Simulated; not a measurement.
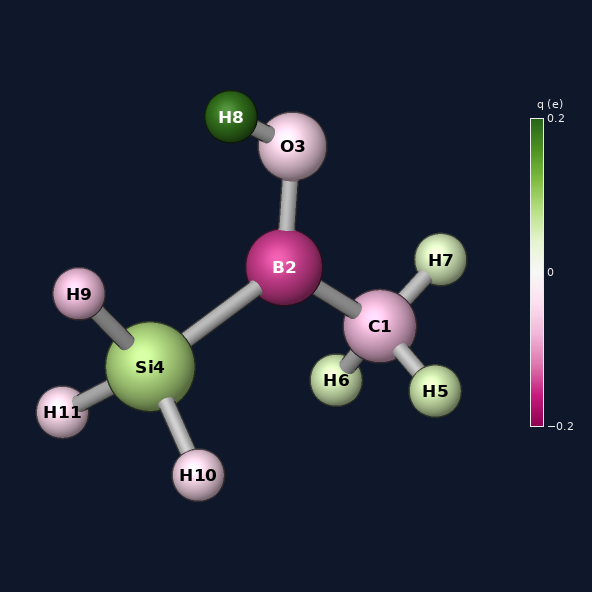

Atoms are coloured by their Mulliken charges. Computed geometry: PBE-D4/def2-SVP optimisation. No frequency run is at hand to confirm it as a minimum. Level of theory: RKS PBE-D4/def2-SVP.

List the Mulliken charges.

| atom | value (e) |
| --- | --- |
| C1 | −0.08 |
| B2 | −0.14 |
| O3 | −0.05 |
| Si4 | 0.08 |
| H5 | 0.06 |
| H6 | 0.05 |
| H7 | 0.05 |
| H8 | 0.19 |
| H9 | −0.07 |
| H10 | −0.05 |
| H11 | −0.05 |

Mulliken values depend strongly on the basis set and can even reverse the polarity of a bond.

The run behind this (11 atoms in its input) took 33 s (wall time) on 2 threads of Intel Xeon Platinum 8259CL. The host was shared with other jobs. The program was a development build.
